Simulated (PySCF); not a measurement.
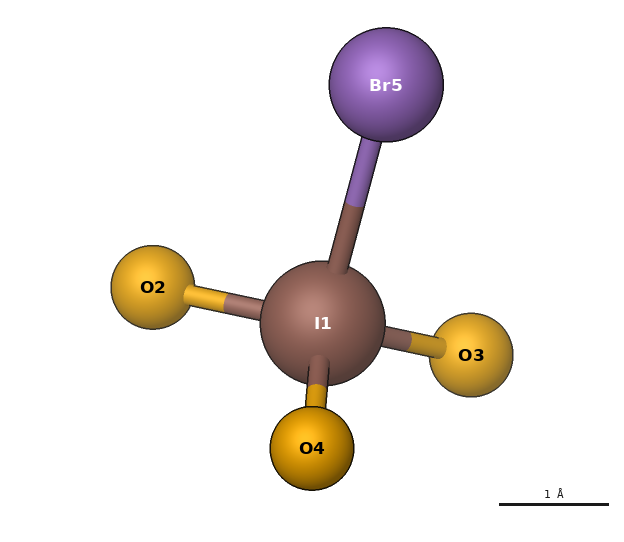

Orthographic view with a scale bar. The geometry was computed by an optimisation with PBE0/def2-SVP with core potentials.

Give an XYZ file in the frame of the picture: x to the right, y up, z towards the viewer, origin at the mean of the atomic positions.

```xyz
5
IBrO3
I   -0.06  -0.22  -0.11
O   -1.62   0.11  -0.92
O    1.31  -0.51  -1.23
O   -0.16  -1.37   1.26
Br   0.53   1.98   0.99
```

Run time: the calculation behind this (5 atoms in its input) needed 35 s (wall time) on 4 threads (processor not recorded).
